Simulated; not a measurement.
# CH₂ on Ti(0001), face by face

A Ti(0001) slab of 4 atomic planes with 0.25 of a monolayer of CH₂ on its upper face alone (a = 2.940 Å in the plane for the 1 × 1 cell; the run's own cell, to which the k-points belong, is 2 × 2). Each panel weighs the states by their share in the outer region on that side and the vacuum beyond, unfolded onto the zone of the 1 × 1 surface cell. Calculated with the PBE functional (a plane-wave cutoff of 420 eV and 6 × 6 × 1 k-points). Zero is the Fermi level.

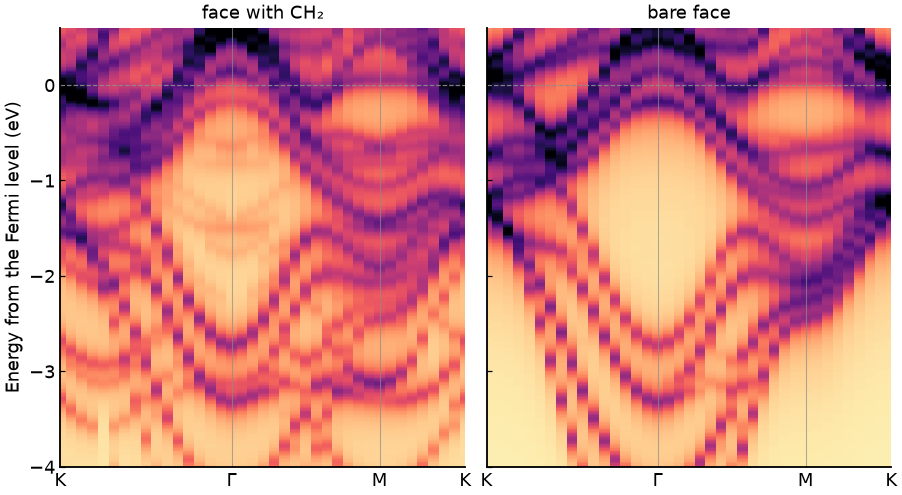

Some levels keep to one side. These, for example, have over 60 % of the weight in the outer layers of one face and under 10 % in those of the other:

```
      held by  point  energy (eV)  share there (%)  share at the other face (%)
face with CH₂      M        −3.13               89                            0
    bare face      K         0.09               98                            1
    bare face      K         0.25               91                            2
```

The region with CH₂ holds one atomic plane of Ti and that of the other face two, so Ti's own bands carry less weight in the former. For comparison, half of the levels shown have more than 20 % of their weight in the outer layers with CH₂ and more than 45 % in those of the other face. In so thin a slab bulk bands appear as separate lines too, which reach both faces. For this picture levels are drawn 160 meV wide (full width at half height); dark means much weight. Each panel has its own colour scale. Spin–orbit coupling is left out.

Cost of the run (SCF, states at listed k-points and DOS, PBE, Ti16H2C, 19 atoms, k-mesh 6×6×1, cutoff 420 eV): 1.8 min of wall time on 8 threads of Arm Neoverse V2, shared host.
